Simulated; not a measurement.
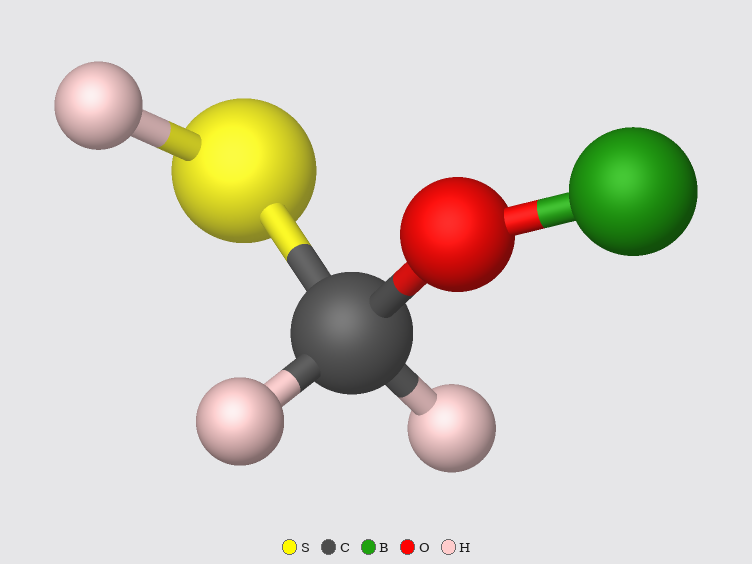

A ball-and-stick model of a molecule. Every bond is drawn as one stick, whatever its order.

The geometry was computed by an optimisation with PBE0-D4/def2-TZVP. No frequency run is at hand to confirm it as a minimum.

What does the picture show?

Formula CH3BOS. The point group is C1. Coordination: 1 S bent; 1 C tetrahedral; 1 O bent.

The parts below concern this one geometry. Atoms keep their numbers from picture to picture.

### Geometry

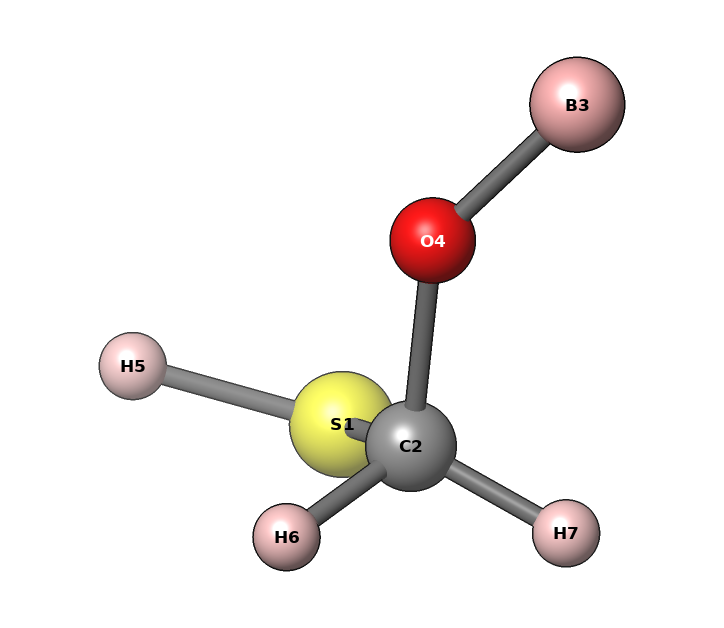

S1 lies behind C2. The molecule seen a little off the C2–S1 bond, C2 in front. Depth is shown by fading: the farther an atom, the more it takes the colour of the background. No frequency run is at hand to confirm it as a minimum.

What is the torsion angle O4–C2–S1–H5? The sign is positive where the front bond must turn clockwise to cover the back bond.

−74°, synclinal (gauche).

### Electronic properties

No frequency run is at hand to confirm it as a minimum. Level of theory: RKS PBE0-D4/def2-TZVPP.

What does the calculation give?

- HOMO energy (Kohn–Sham orbital): −6.76 eV
- LUMO energy (Kohn–Sham orbital): −0.77 eV
- HOMO–LUMO gap: 5.98 eV
- dispersion correction: −11.3 kJ/mol

### Charges

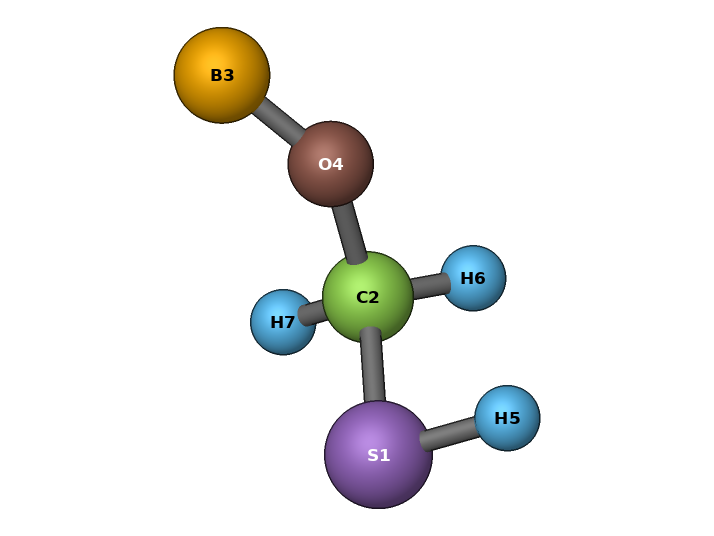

The questions are on Mulliken charges. No frequency run is at hand to confirm it as a minimum. Method: RKS PBE0-D4/def2-TZVP.

Give the Mulliken charges atom by atom.

| atom | value (e) |
| --- | --- |
| S1 | −0.16 |
| C2 | −0.10 |
| B3 | −0.11 |
| O4 | −0.10 |
| H5 | 0.16 |
| H6 | 0.16 |
| H7 | 0.15 |

### Dipole moment

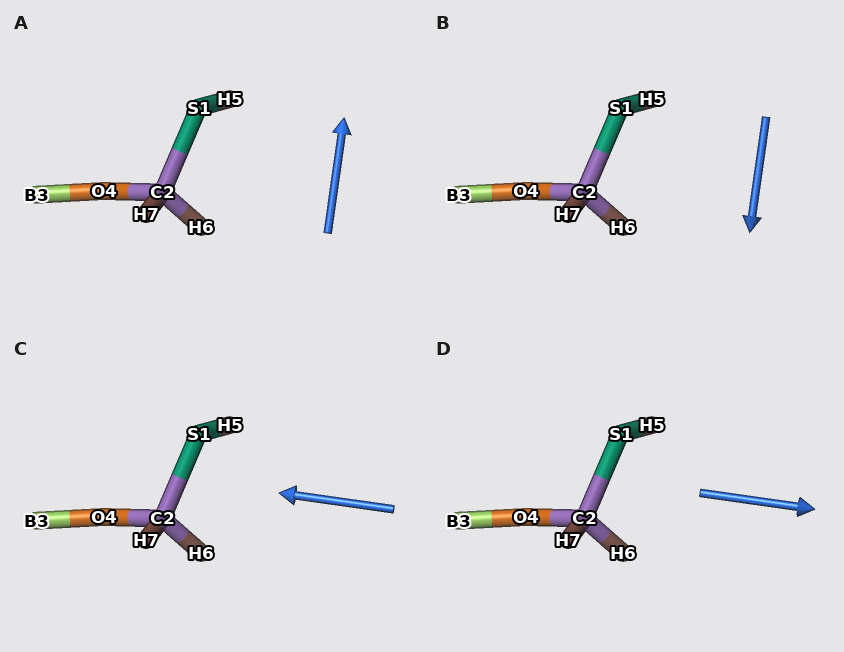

The same molecule four times, each with an arrow. No frequency run is at hand to confirm it as a minimum. Level of theory: RKS PBE0-D4/def2-TZVP.

Which arrow points along the dipole moment, from the negative to the positive end?

D. The dipole moment is 3.77 D; it points from the side of B3 to the side of H5, H6 (the outermost atoms at the two ends).

Mulliken values depend strongly on the basis set and can even reverse the polarity of a bond.

Wall-clock times with 7 atoms in the input: PBE0-D4/def2-TZVPP, 1.8 s; PBE0-D4/def2-TZVP, 29 s. They ran on 2 threads of Intel Xeon 6975P-C. Launch command: `dft run in.yaml --threads 2 --pin off --events-out ev --progress --plain --max-ram 4352MiB`. This isn't a like-for-like benchmark. The hosts were shared with other jobs. The program was a development build.
